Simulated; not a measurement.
# RbZn4P3: a trial structure relaxed

Aim: relax RbZn4P3 from this start, VCu3S4 type (P-43m, No. 215), and see where it ends.

Method: DFT PBE, scalar-relativistic, plane waves, PAW.

### 1 The structure to begin with

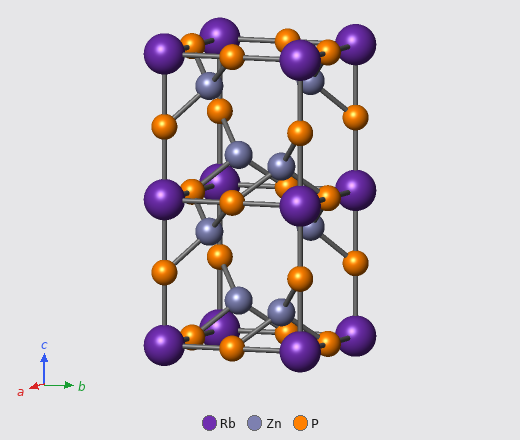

The starting structure, seen slightly off an axis (rubidium purple, zinc blue, phosphorus orange). 1×1×2 cells are drawn. Atoms on the faces are drawn again on the opposite ones.

Structure file:

```cif
data_structure
_symmetry_space_group_name_H-M 'P 1'
_symmetry_Int_Tables_number 1
_cell_length_a 5.6258
_cell_length_b 5.6258
_cell_length_c 5.6258
_cell_angle_alpha 90.000
_cell_angle_beta 90.000
_cell_angle_gamma 90.000
_cell_volume 178.05
loop_
_atom_site_label
_atom_site_type_symbol
_atom_site_fract_x
_atom_site_fract_y
_atom_site_fract_z
_atom_site_occupancy
Rb1 Rb 0.00000 0.00000 0.00000 1
Zn1 Zn 0.23500 0.23500 0.23500 1
Zn2 Zn 0.23500 0.76500 0.76500 1
Zn3 Zn 0.76500 0.76500 0.23500 1
Zn4 Zn 0.76500 0.23500 0.76500 1
P1 P 0.50000 0.00000 0.00000 1
P2 P 0.00000 0.50000 0.00000 1
P3 P 0.00000 0.00000 0.50000 1
```

### 2 A first look at the start

File input.yaml:

```yaml
crystal:
  lattice:
    - [5.6257814708, 0.0, 0.0]
    - [0.0, 5.6257814708, 0.0]
    - [0.0, 0.0, 5.6257814708]
  atoms:
    - { symbol: Rb, position: [0.0, 0.0, 0.0] }
    - { symbol: Zn, position: [0.235, 0.235, 0.235] }
    - { symbol: Zn, position: [0.235, 0.765, 0.765] }
    - { symbol: Zn, position: [0.765, 0.765, 0.235] }
    - { symbol: Zn, position: [0.765, 0.235, 0.765] }
    - { symbol: P, position: [0.5, 0.0, 0.0] }
    - { symbol: P, position: [0.0, 0.5, 0.0] }
    - { symbol: P, position: [0.0, 0.0, 0.5] }
basis:
  ecutwfc: 420
kpoints:
  mp_grid: { grid: [4, 4, 4] }
hamiltonian:
  xc: pbe
scf:
  occupations: { method: gaussian, width: 0.1 }
  lower_state_search: "off"
output:
  forces: true
  stress: true
  eigenvalues: true
```

Run with:

```sh
$ dft run input.yaml --threads 1 --pin off --max-ram 2560MiB --backend cpu --events-out ev --progress --plain --runs-dir out
```

Log (excerpt; [...] marks lines left out):

```text
Warning: RAYON_NUM_THREADS=1 ignored (pool sized by the plan → 1); use --threads N
[...]
Pseudopotentials: kind: paw
Pseudopotential: Rb, paw, valence charge 9, recommended cutoff 420 eV (normal), Rb.paw
Pseudopotential: Zn, paw, valence charge 12, recommended cutoff 420 eV (normal), Zn.paw
Pseudopotential: P, paw, valence charge 5, recommended cutoff 420 eV (normal), P.paw
Functional definition: PBE
[...]
Crystal: 8 atoms, lattice volume = 178.053 Å³
Basis set: ecut = 420 eV, 3431 PW (Γ), exchange–correlation on 80×80×80 points (8 copies of the dense FFT grid, shifted against one another)
Bands: 44, of which v1, the nominal top of the filled ones, is band 36 counted from 1 (35 counted from 0)
Symmetry: 24 space group operations
[...]
Entropy (-TS):   -0.012380 eV (-1.547 meV/atom)
Fermi energy:    6.214734 eV
[...]
--- Forces (eV/Å), atoms counted from 1 ---
  atom   1  Rb     0.00000000     0.00000000     0.00000000
  atom   2  Zn     1.82817717     1.82817717     1.82817717
  atom   3  Zn     1.82817717    -1.82817717    -1.82817717
  atom   4  Zn    -1.82817717    -1.82817717     1.82817717
  atom   5  Zn    -1.82817717     1.82817717    -1.82817717
  atom   6  P      0.00000000    -0.00000000    -0.00000000
  atom   7  P      0.00000000    -0.00000000     0.00000000
  atom   8  P      0.00000000     0.00000000     0.00000000
[...]
--- Stress (GPa, compression-positive) ---
       17.864112       0.000000       0.000000
        0.000000      17.864112      -0.000000
       -0.000000      -0.000000      17.864112
  P = ⅓ Tr σ = 17.8641 GPa (178.641 kbar)
--- Band table (eV; the first three rows and the last of 10) ---
[...]
```

Run time: 9.2 s. Hardware: 1 thread of Oxide Virtual Turin-like (Zen 5), shared host; peak memory 0.43 GiB.

The probe gives pressure 17.9 GPa, largest force 3.17 eV/Å, gap on this mesh none (metal). With stress or forces this large, a rough relaxation on a coarse mesh goes ahead of the careful one.

[end of part 1 of 3]
